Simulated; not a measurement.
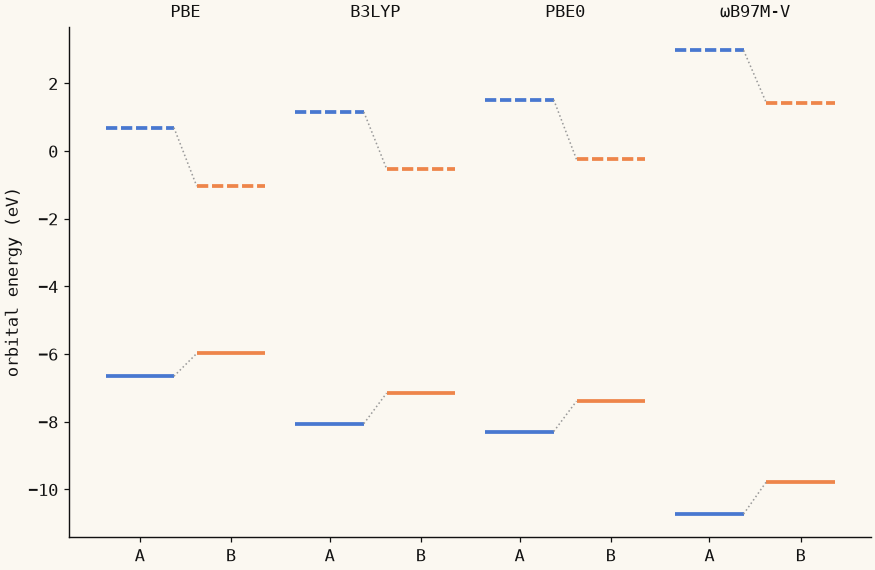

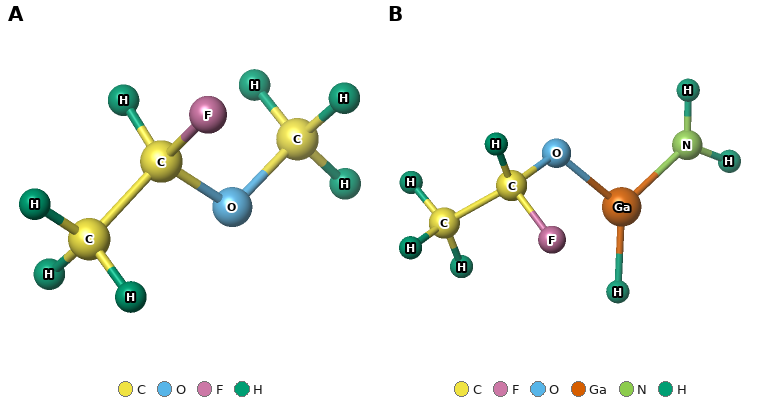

One change: A, C₃H₇FO (SMILES CO[C@@H](C)F), becomes B, C₂H₇FGaNO (SMILES C[C@@H](F)[O][GaH][NH2]). CH₃ on O is replaced by GaNH₃ (bound through Ga). HOMO (solid) and LUMO (dashed) computed in def2-TZVPP at PBE0-D4/def2-TZVP geometries, both minima by their frequencies, gas phase. Empty levels above zero depend strongly on the basis.

What does the change do to HOMO and LUMO?

PBE: the HOMO rises by 0.67 eV, the LUMO falls by 1.73 eV, and the separation goes from 7.35 to 4.95 eV. B3LYP: the HOMO rises by 0.90 eV, the LUMO falls by 1.68 eV, and the separation goes from 9.21 to 6.63 eV. PBE0: the HOMO rises by 0.90 eV, the LUMO falls by 1.76 eV, and the separation goes from 9.81 to 7.15 eV. ωB97M-V: the HOMO rises by 0.95 eV, the LUMO falls by 1.56 eV, and the separation goes from 13.70 to 11.19 eV.

Do the functionals agree on the effect?

They agree on the direction for both levels; the HOMO shift lies between 0.67 and 0.95 eV and the LUMO shift between −1.76 and −1.56 eV, while the separations themselves differ by up to 6.4 eV between functionals.

Caveats: one conformer of each flexible molecule.
